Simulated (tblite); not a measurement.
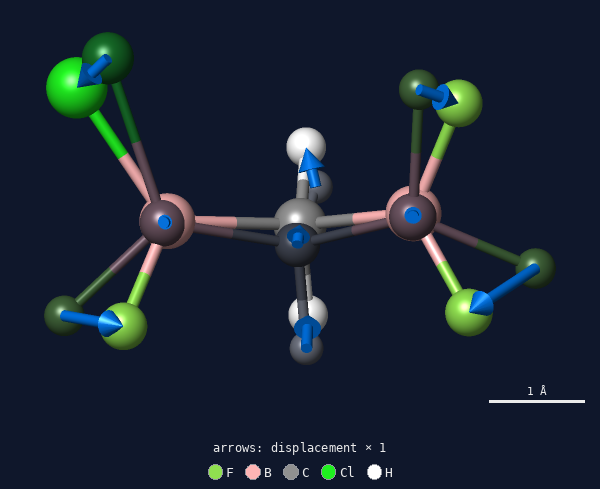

This is a relaxation of CH$_{2}$B$_{2}$ClF$_{3}$. The starting structure is drawn faded, the final one solid; blue arrows show the displacements, at their true length. The two geometries are superimposed by the best rigid fit.

Style: ball-and-stick. Shown at a tilt.

Computed with tblite 0.8.0, GFN2-xTB geometry optimisation, gas phase. 

Atoms of which element are displaced furthest, and by how much?

Answer. Fluorine: up to 1.18 Å, against 0.60 Å for hydrogen.

What did the optimiser do to the structure, and how much energy did it gain?

Answer. Over 89 geometry steps the energy falls by 40.7 kcal/mol. The largest move after the best rigid fit is that of an F atom, 1.18 Å. By element the largest moves are F 1.18 Å, H 0.60 Å, Cl 0.51 Å, C 0.30 Å, B 0.16 Å. Among the contacts that change: B–F 1.469 → 1.314 Å, B–Cl 1.849 → 1.704 Å, B–F 1.456 → 1.322 Å, C–H 1.123 → 1.090 Å. Bond angles that change, for instance: F–B–C 114.9° → 123.1°, F–B–C 115.9° → 122.6°, C–B–Cl 118.9° → 123.8°. Cost: 0.73 s on 1 thread of Arm Neoverse N1, on a shared host.
